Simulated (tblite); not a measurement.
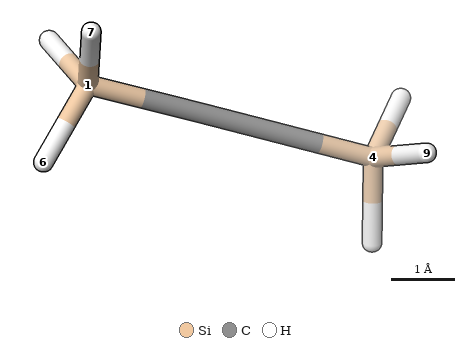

**Figure 1.** The input geometry (stick view, seen at a tilt; atoms are numbered from 1 in the order of the input). Bond lengths as drawn: C–C 1.21 Å, C–Si 1.85 Å and H–Si 1.47 Å.

# Frequency calculation of C$_{2}$H$_{6}$Si$_{2}$

The run: frequency calculation of C$_{2}$H$_{6}$Si$_{2}$ (1070-76-4), SMILES [SiH3]C#C[SiH3]. Method and program: GFN2-xTB harmonic vibrations, gas phase (tblite 0.8.0).

Input file
```
{"job": {"kind": "ir", "xc": "GFN2-xTB", "basis": "xTB"}, "charge": 0, "multiplicity": 1}
Si     2.423737    -0.394023     0.207211
C      0.600806    -0.089917     0.253639
C     -0.594600     0.104803     0.276510
Si    -2.420149     0.395734     0.310711
H      2.692951    -1.667642     0.880679
H      2.839701    -0.452057    -1.196930
H      3.097573     0.708835     0.898354
H     -2.985839    -0.103179    -0.946424
H     -2.656041     1.836387     0.445099
H     -2.980374    -0.329633     1.454859
```

The first line tells a small driver script what to run in tblite; the rest is the geometry in Å.

Machine: 1 CPU thread, shared host.

Command:
```bash
OMP_NUM_THREADS=1 python <driver script> task.json out
```

Log
```
mode    cm-1     km/mol
  1      28.6      0.00
  2     115.5      1.76
  3     115.8      1.78
  4     255.3      0.00
  5     255.5      0.00
  6     442.1      0.00
  7     526.5      1.18
  8     527.7      0.49
  9     544.1    171.42
 10     545.3    172.17
 11     766.6   1017.90
 12     783.1      3.48
 13     784.7      0.55
 14     788.3    348.06
 15     789.9    346.22
 16     806.4      0.15
 17     876.0    317.66
 18    2237.0    120.42
 19    2237.5    114.48
 20    2241.8    726.98
 21    2242.3    730.54
 22    2243.8      6.15
 23    2250.7    245.79
 24    2256.8     17.91
ZPE 147.508  H(298)-E 170.211  G(298)-E 70.652 kJ/mol  S 333.92 J/(mol K)
```

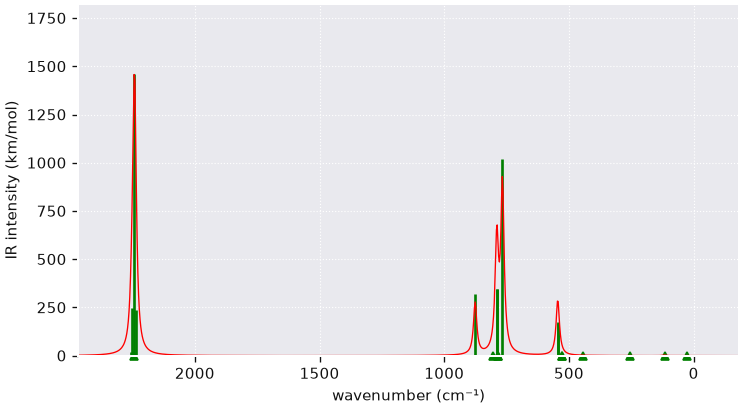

**Figure 2.** Harmonic infrared spectrum, unscaled: sticks (degenerate modes added up, dark ones marked on the axis) with a Lorentzian envelope of 16 cm⁻¹ full width, scaled to the tallest stick. 24 modes from 29 to 2257 cm⁻¹, none imaginary. The strongest line is at 2242 cm⁻¹ (1458 km/mol).

Key numbers

- outcome: converged
- total energy: −291.8890 eV
- zero-point energy: 35.2550 kcal/mol
- peak memory: 0.19 GiB

Time and hardware: the GFN2-xTB harmonic vibrations run behind this (10 atoms in its input) took 0.15 s on one thread of Intel Xeon 6975P-C. The machine was shared, so the time is rough.
